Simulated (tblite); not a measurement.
**CH4GaN: geometry relaxation (part 1 of 2)**

System: CH4GaN.
Method: GFN1-xTB, R-SCC (tblite 0.8.0).

The geometry comes from this level: PBE0-D4/def2-TZVP.

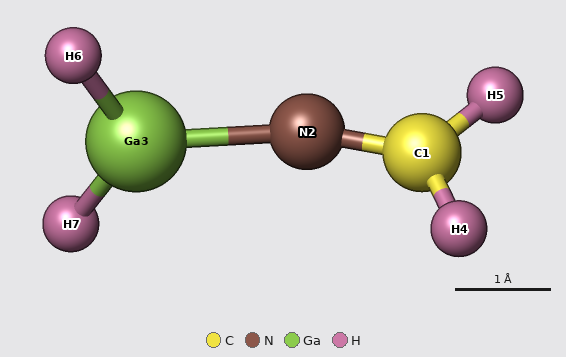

Figure 1. The starting structure (ball-and-stick view, seen at a tilt; atoms are numbered from 1 in the order of the input). Sticks mark near contacts. Bond lengths as drawn: C–H 1.10 Å, C–N 1.24 Å, Ga–H 1.56 Å and Ga–N 1.80 Å.

Results in brief

```json
{"quantity": "outcome", "value": "converged"}
{"quantity": "total energy", "value": "−8.736177 hartree"}
{"quantity": "basis functions", "value": "25"}
{"quantity": "largest force", "value": "0.001 eV/Å"}
{"quantity": "HOMO", "value": "−10.11 eV"}
{"quantity": "LUMO", "value": "−6.90 eV"}
{"quantity": "dipole moment", "value": "0.97 D"}
{"quantity": "hardware", "value": "1 thread of Intel Xeon @ 2.70GHz, 189 GiB of memory available, shared host"}
{"quantity": "wall time", "value": "1.1 s"}
{"quantity": "peak memory", "value": "0.084 GiB"}
```

Input (calc.py)
```python
"""GFN1-xTB geometry optimisation"""
import json
import numpy as np
from tblite.interface import Calculator
from tblite.interface import symbols_to_numbers
from scipy.optimize import minimize

symbols = list(map(str, np.loadtxt("input.xyz", skiprows=2, usecols=0, dtype=str, ndmin=1)))
numbers = np.array(symbols_to_numbers(symbols))
positions = np.loadtxt("input.xyz", skiprows=2, usecols=(1, 2, 3), ndmin=2) / 0.529177210903

tb = Calculator("GFN1-xTB", numbers, positions, charge=0, uhf=0)
tb.set("verbosity", 0)
tb.set("accuracy", 0.01)
last, frames, energies, grads = [None], [], [], []

def fun(x):
    tb.update(x.reshape(-1, 3))
    last[0] = tb.singlepoint(last[0])
    return float(last[0].get('energy')), last[0].get('gradient').ravel()

def show(x):
    e, g = fun(x)
    frames.append(x.reshape(-1, 3).tolist())
    energies.append(e)
    grads.append(g.reshape(-1, 3).tolist())
    print(f"{len(energies) - 1:4d} {e:16.9f} {np.abs(g).max():12.3e} {np.linalg.norm(g):12.3e}")

print("step      energy/Eh       max grad     grad norm")
show(positions.ravel())
opt = minimize(fun, positions.ravel(), jac=True, method="BFGS", callback=show, options={"gtol": 3e-05, "maxiter": 500})
print("converged:", opt.success, "-", opt.message)
fun(opt.x)
wfn = last[0]
final = opt.x.reshape(-1, 3)
print("final geometry (angstrom)")
for s, p in zip(symbols, final * 0.529177210903):
    print(f"{s:<2} {p[0]:12.6f} {p[1]:12.6f} {p[2]:12.6f}")
print(f"Total energy: {wfn.get('energy'):.8f} Eh")
eps = np.atleast_2d(wfn.get("orbital-energies")) * 27.211386
occ = np.atleast_2d(wfn.get("orbital-occupations"))
filled = occ.sum(axis=0) if eps.shape[0] == 1 else occ[0]
homo = np.nonzero(filled > 0.5)[0].max()
print(f"HOMO {eps[0, homo]:.4f} eV")
if homo + 1 < eps.shape[1]:
    print(f"LUMO {eps[0, homo + 1]:.4f} eV, gap {eps[0, homo + 1] - eps[0, homo]:.4f} eV")
mu = wfn.get("dipole") * 2.541746
print(f"Dipole moment: {np.linalg.norm(mu):.4f} D, components " + " ".join(f"{c:.4f}" for c in mu))
q = wfn.get("charges")
print("Charges:", " ".join(f"{s}{i + 1}={c:+.4f}" for i, (s, c) in enumerate(zip(symbols, q))))
out = {k: np.asarray(wfn.get(k)).tolist() for k in ("energy", "gradient", "charges", "dipole", "orbital-energies", "orbital-occupations")}
out.update(symbols=symbols, positions=(positions * 0.529177210903).tolist(), final=final.tolist(), frames=frames, step_energies=energies, grads=grads, success=bool(opt.success))
json.dump(out, open("results.json", "w"))
```

File input.xyz
```
7

C     -1.119700     0.099100    -0.980300
N     -0.311300    -0.140700    -0.067900
Ga     1.142300    -0.099700     0.998500
H     -0.943900     0.853500    -1.763300
H     -2.076800    -0.439300    -1.060100
H      1.040600     0.837400     2.236500
H      2.268800    -1.110200     0.636700
```

Launched with:
```bash
python calc.py
```

The program's output
```
step      energy/Eh       max grad     grad norm
   0     -8.734580029    1.686e-02    3.508e-02
   1     -8.735257342    1.374e-02    2.243e-02
   2     -8.735717828    6.360e-03    1.220e-02
   3     -8.735895015    2.142e-03    5.996e-03
   4     -8.735937854    2.255e-03    5.311e-03
   5     -8.735998369    2.307e-03    4.824e-03
   6     -8.736037428    1.746e-03    4.568e-03
   7     -8.736069458    1.564e-03    4.021e-03
   8     -8.736094312    1.528e-03    3.240e-03
   9     -8.736109860    1.140e-03    2.781e-03
  10     -8.736122889    1.263e-03    2.776e-03
  11     -8.736137684    1.160e-03    2.841e-03
  12     -8.736150373    1.181e-03    2.310e-03
  13     -8.736156826    7.989e-04    1.425e-03
  14     -8.736159468    3.565e-04    1.051e-03
  15     -8.736161287    4.492e-04    1.019e-03
  16     -8.736163127    4.928e-04    9.146e-04
  17     -8.736164210    3.320e-04    5.689e-04
  18     -8.736164581    1.480e-04    3.629e-04
  19     -8.736164791    1.849e-04    3.916e-04
  20     -8.736165149    3.103e-04    5.344e-04
  21     -8.736165782    4.658e-04    7.382e-04
  22     -8.736166899    6.315e-04    9.758e-04
  23     -8.736168769    7.886e-04    1.205e-03
  24     -8.736171399    8.365e-04    1.264e-03
  25     -8.736172898    6.178e-04    9.193e-04
  26     -8.736173723    2.743e-04    4.576e-04
  27     -8.736174037    1.852e-04    3.512e-04
  28     -8.736174261    1.739e-04    4.225e-04
  29     -8.736174628    2.298e-04    5.331e-04
  30     -8.736175230    3.212e-04    6.267e-04
  31     -8.736176122    3.712e-04    6.295e-04
  32     -8.736176817    2.715e-04    4.552e-04
  33     -8.736177134    1.516e-04    2.734e-04
  34     -8.736177263    9.898e-05    2.076e-04
  35     -8.736177326    1.023e-04    1.711e-04
  36     -8.736177381    6.308e-05    1.005e-04
  37     -8.736177403    2.172e-05    3.429e-05
converged: True - Optimization terminated successfully.
final geometry (angstrom)
C     -1.126232     0.103943    -0.991211
N     -0.287346    -0.116314    -0.078972
Ga     1.198119    -0.066940     1.001417
H     -0.991184     0.846084    -1.791012
H     -2.076321    -0.442233    -1.055783
H      1.034565     0.799864     2.248228
H      2.248400    -1.124304     0.667433
Total energy: -8.73617740 Eh
HOMO -10.1062 eV
LUMO -6.8956 eV, gap 3.2106 eV
Dipole moment: 0.9699 D, components 0.5155 0.6906 -0.4451
Charges: C1=+0.1680 N2=-0.4028 Ga3=+0.4099 H4=+0.0031 H5=+0.0060 H6=-0.0921 H7=-0.0921
```

Trajectory as extended XYZ (Å, eV, eV/Å), 29 of the 38 frames kept, from step=0 to step=37
```
7
Properties=species:S:1:pos:R:3:forces:R:3 step=0 energy=-237.68003
C    -1.1197    0.0991   -0.9803   -0.7803   0.1690  -0.8054
N    -0.3113   -0.1407   -0.0679    0.3839  -0.2346   0.5808
Ga    1.1423   -0.0997    0.9985    0.8669   0.1071   0.5356
H    -0.9439    0.8535   -1.7633   -0.1487  -0.0543  -0.0481
H    -2.0768   -0.4393   -1.0601    0.0152   0.1030  -0.1133
H     1.0406    0.8374    2.2365   -0.0122  -0.2933  -0.2788
H     2.2688   -1.1102    0.6367   -0.3248   0.2031   0.1291
7
Properties=species:S:1:pos:R:3:forces:R:3 step=1 energy=-237.69846
C    -1.1277    0.1008   -0.9886    0.2000  -0.0888   0.2611
N    -0.3074   -0.1431   -0.0619   -0.4184   0.0211  -0.3463
Ga    1.1512   -0.0986    1.0040    0.7067   0.1076   0.4119
H    -0.9454    0.8529   -1.7638   -0.1304   0.0164  -0.1201
H    -2.0766   -0.4382   -1.0613   -0.1116   0.0342  -0.1271
H     1.0405    0.8344    2.2336   -0.0081  -0.2281  -0.1900
H     2.2655   -1.1081    0.6380   -0.2382   0.1376   0.1105
7
Properties=species:S:1:pos:R:3:forces:R:3 step=3 energy=-237.71581
C    -1.1290    0.1002   -0.9888    0.0905  -0.0297   0.1054
N    -0.3116   -0.1448   -0.0631    0.0884   0.0067   0.0603
Ga    1.1751   -0.0942    1.0170    0.0457   0.0973  -0.0836
H    -0.9509    0.8529   -1.7680   -0.1102  -0.0135  -0.0682
H    -2.0805   -0.4365   -1.0664   -0.0848   0.0321  -0.1041
H     1.0400    0.8260    2.2272   -0.0156  -0.0455   0.0458
H     2.2569   -1.1036    0.6422   -0.0141  -0.0473   0.0443
7
Properties=species:S:1:pos:R:3:forces:R:3 step=4 energy=-237.71698
C    -1.1281    0.0997   -0.9876    0.0311  -0.0163   0.0435
N    -0.3108   -0.1449   -0.0623    0.1061   0.0057   0.0750
Ga    1.1785   -0.0924    1.0175   -0.0042   0.0924  -0.1159
H    -0.9530    0.8528   -1.7694   -0.0967  -0.0356  -0.0311
H    -2.0821   -0.4358   -1.0684   -0.0334   0.0437  -0.0787
H     1.0398    0.8244    2.2270   -0.0154  -0.0231   0.0715
H     2.2557   -1.1036    0.6432    0.0125  -0.0668   0.0356
7
Properties=species:S:1:pos:R:3:forces:R:3 step=5 energy=-237.71863
C    -1.1263    0.0988   -0.9851   -0.0459   0.0040  -0.0401
N    -0.3084   -0.1450   -0.0604    0.0619   0.0088   0.0371
Ga    1.1832   -0.0884    1.0162   -0.0262   0.0808  -0.1186
H    -0.9574    0.8518   -1.7716   -0.0641  -0.0651   0.0298
H    -2.0846   -0.4342   -1.0723    0.0512   0.0523  -0.0242
H     1.0392    0.8219    2.2280   -0.0121  -0.0031   0.0887
H     2.2543   -1.1049    0.6453    0.0352  -0.0777   0.0274
7
Properties=species:S:1:pos:R:3:forces:R:3 step=7 energy=-237.72056
C    -1.1247    0.0977   -0.9824   -0.0621   0.0208  -0.0727
N    -0.3046   -0.1443   -0.0583   -0.0653   0.0114  -0.0639
Ga    1.1884   -0.0800    1.0099    0.0290   0.0549  -0.0445
H    -0.9654    0.8481   -1.7733    0.0017  -0.0377   0.0470
H    -2.0856   -0.4302   -1.0778    0.0804   0.0076   0.0526
H     1.0380    0.8185    2.2329   -0.0011  -0.0140   0.0527
H     2.2539   -1.1096    0.6491    0.0173  -0.0429   0.0289
7
Properties=species:S:1:pos:R:3:forces:R:3 step=8 energy=-237.72124
C    -1.1251    0.0976   -0.9826   -0.0278   0.0181  -0.0432
N    -0.3043   -0.1438   -0.0587   -0.0786   0.0071  -0.0689
Ga    1.1905   -0.0758    1.0063    0.0454   0.0415  -0.0156
H    -0.9684    0.8460   -1.7730    0.0262   0.0100   0.0077
H    -2.0845   -0.4286   -1.0790    0.0327  -0.0327   0.0649
H     1.0375    0.8170    2.2359    0.0040  -0.0269   0.0236
H     2.2543   -1.1123    0.6511   -0.0020  -0.0171   0.0315
7
Properties=species:S:1:pos:R:3:forces:R:3 step=9 energy=-237.72166
C    -1.1258    0.0978   -0.9835    0.0009   0.0121  -0.0138
N    -0.3050   -0.1434   -0.0597   -0.0483   0.0021  -0.0397
Ga    1.1922   -0.0727    1.0039    0.0355   0.0320  -0.0117
H    -0.9697    0.8449   -1.7728    0.0344   0.0469  -0.0308
H    -2.0834   -0.4282   -1.0787   -0.0155  -0.0579   0.0586
H     1.0373    0.8158    2.2380    0.0066  -0.0337   0.0055
H     2.2545   -1.1142    0.6527   -0.0136  -0.0015   0.0319
7
Properties=species:S:1:pos:R:3:forces:R:3 step=11 energy=-237.72242
C    -1.1275    0.0988   -0.9860    0.0214  -0.0007   0.0173
N    -0.3074   -0.1428   -0.0621    0.0434   0.0001   0.0332
Ga    1.1964   -0.0664    0.9995   -0.0177   0.0135  -0.0300
H    -0.9703    0.8455   -1.7740    0.0198   0.0597  -0.0576
H    -2.0825   -0.4302   -1.0756   -0.0543  -0.0535   0.0235
H     1.0372    0.8123    2.2415    0.0083  -0.0327  -0.0122
H     2.2541   -1.1171    0.6567   -0.0209   0.0137   0.0257
7
Properties=species:S:1:pos:R:3:forces:R:3 step=12 energy=-237.72276
C    -1.1280    0.0994   -0.9870    0.0152  -0.0042   0.0167
N    -0.3080   -0.1425   -0.0630    0.0607   0.0059   0.0394
Ga    1.1985   -0.0627    0.9966   -0.0357   0.0028  -0.0308
H    -0.9703    0.8469   -1.7756    0.0035   0.0306  -0.0347
H    -2.0830   -0.4322   -1.0735   -0.0321  -0.0255   0.0066
H     1.0374    0.8097    2.2432    0.0083  -0.0273  -0.0170
H     2.2534   -1.1184    0.6594   -0.0200   0.0177   0.0199
7
Properties=species:S:1:pos:R:3:forces:R:3 step=13 energy=-237.72294
C    -1.1280    0.0996   -0.9873    0.0062  -0.0030   0.0082
N    -0.3077   -0.1422   -0.0631    0.0411   0.0121   0.0168
Ga    1.1993   -0.0606    0.9947   -0.0307  -0.0031  -0.0198
H    -0.9703    0.8480   -1.7770   -0.0069  -0.0006  -0.0047
H    -2.0836   -0.4335   -1.0723    0.0000  -0.0013   0.0018
H     1.0375    0.8079    2.2439    0.0078  -0.0222  -0.0175
H     2.2527   -1.1189    0.6612   -0.0175   0.0180   0.0153
7
Properties=species:S:1:pos:R:3:forces:R:3 step=15 energy=-237.72306
C    -1.1276    0.0995   -0.9869   -0.0008   0.0019  -0.0031
N    -0.3065   -0.1416   -0.0630   -0.0037   0.0143  -0.0203
Ga    1.1987   -0.0598    0.9932   -0.0037  -0.0045   0.0027
H    -0.9707    0.8483   -1.7776   -0.0095  -0.0191   0.0158
H    -2.0838   -0.4341   -1.0717    0.0231   0.0095   0.0064
H     1.0379    0.8062    2.2435    0.0054  -0.0139  -0.0112
H     2.2518   -1.1185    0.6625   -0.0107   0.0117   0.0097
7
Properties=species:S:1:pos:R:3:forces:R:3 step=16 energy=-237.72311
C    -1.1274    0.0996   -0.9868   -0.0015   0.0033  -0.0052
N    -0.3058   -0.1409   -0.0633   -0.0144   0.0117  -0.0253
Ga    1.1983   -0.0595    0.9925    0.0068  -0.0044   0.0107
H    -0.9710    0.8481   -1.7776   -0.0084  -0.0147   0.0113
H    -2.0834   -0.4342   -1.0713    0.0188   0.0059   0.0074
H     1.0382    0.8052    2.2431    0.0030  -0.0068  -0.0042
H     2.2511   -1.1180    0.6634   -0.0044   0.0050   0.0054
7
Properties=species:S:1:pos:R:3:forces:R:3 step=17 energy=-237.72314
C    -1.1274    0.0997   -0.9869   -0.0009   0.0029  -0.0042
N    -0.3055   -0.1404   -0.0637   -0.0091   0.0083  -0.0171
Ga    1.1981   -0.0592    0.9920    0.0074  -0.0045   0.0112
H    -0.9714    0.8478   -1.7775   -0.0074  -0.0053   0.0007
H    -2.0829   -0.4343   -1.0708    0.0077   0.0003   0.0056
H     1.0385    0.8042    2.2429    0.0009  -0.0006   0.0021
H     2.2506   -1.1177    0.6641    0.0013  -0.0011   0.0016
```
